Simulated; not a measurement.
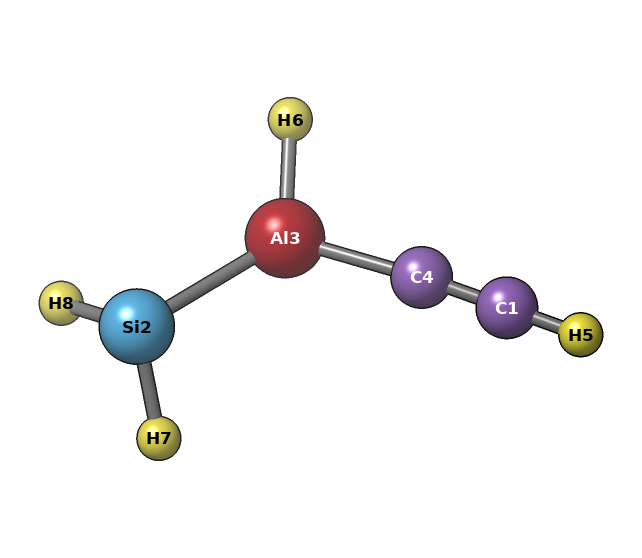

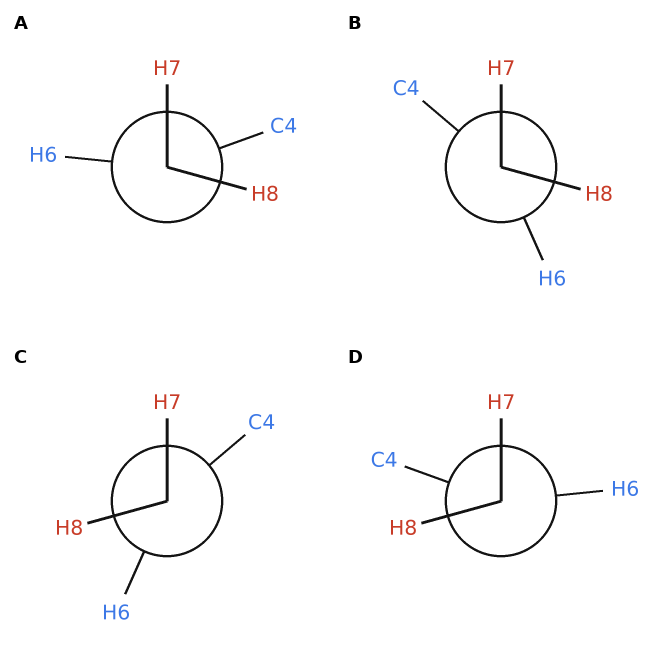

Depth is shown by fading: the farther an atom, the more it takes the colour of the background. Bonds that would overlap in a projection are set slightly apart. Charge −1, singlet. The geometry was computed by an optimisation with PBE-D4/def2-SVPD. No frequency run is at hand to confirm it as a minimum.

**Which Newman projection shows the view along Si2–Al3, with Si2 in front?**

B. The torsion angle H7–Si2–Al3–C4 is −50°, synclinal (gauche).

Cost: the calculation behind this (8 atoms in its input) took 34 s of wall time on 2 threads of Arm Neoverse V1. The host was shared, so the time is rough. The program was a development build.
